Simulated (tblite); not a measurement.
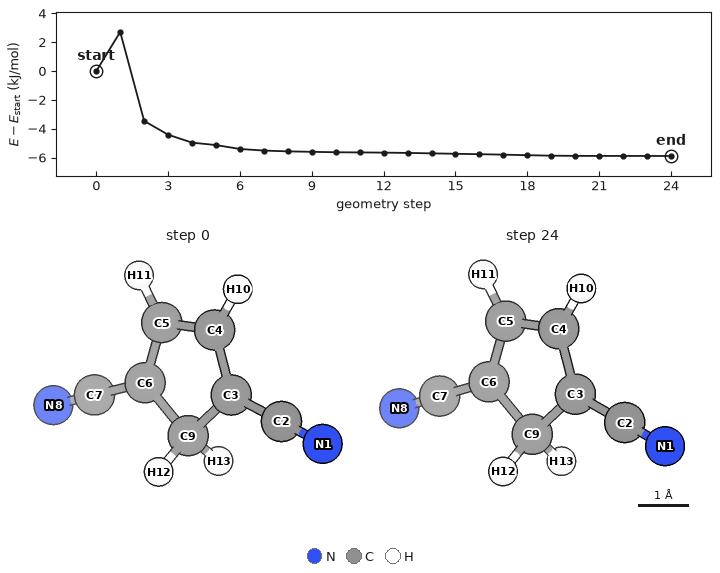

First and last geometry of a relaxation of C$_{7}$H$_{4}$N$_{2}$, with the history of the run. A ball-and-stick model, seen from a free direction.

Level of theory: GFN2-xTB geometry optimisation, gas phase in tblite. 

> What do the curves and the structures tell?

It converged. Over 24 geometry steps the energy falls by 5.89 kJ/mol. The largest move after the best rigid fit is that of N8, 0.079 Å. By element the largest moves are N 0.079 Å, C 0.040 Å, H 0.026 Å. Among the contacts that change: C2–C3 1.423 → 1.399 Å, C5–C6 1.343 → 1.359 Å, C7–N8 1.163 → 1.148 Å, C3–C4 1.348 → 1.359 Å. Bond angles that change, for instance: H12–C9–H13 110.4° → 106.9°, C5–C6–C7 125.2° → 127.3°.

The GFN2-xTB geometry optimisation behind this (13 atoms in its input) took 0.21 s of wall time on one thread of Arm Neoverse N1, with a peak memory of 0.18 GiB. The host was shared with other jobs.
